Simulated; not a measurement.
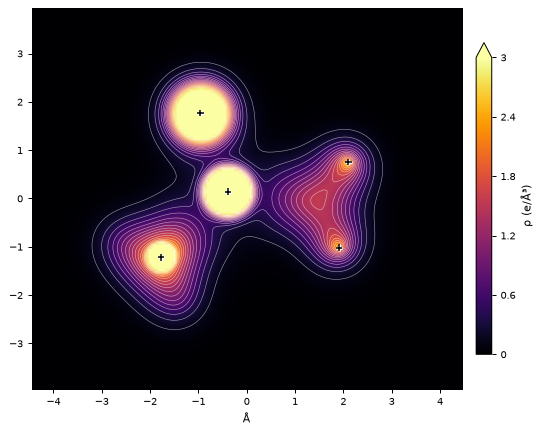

The electron density on a plane through atoms (crosses mark nuclei in the plane).

The calculation used RKS PBE0-D4/def2-SVP.

Candidates:
A. C2H7AlBrF
B. F2GeH2O2···NH3

Which system is this?

Candidate A: C2H7AlBrF on the plane of atoms F2, Al1 and C3, which holds Al, F, C and H. Al–F (1.72 Å): the density is about 0.7 e/Å³ at the midpoint. C–Al (1.94 Å): ρ is about 0.74 e/Å³ halfway.

Run times: of two timed runs behind this (PBE0-D4/def2-SVP relaxation), the shorter needed 26 s of wall time and the longer 44 s, on 4 threads of Arm Neoverse V1 or Arm Neoverse V2. Shared hosts; development build.
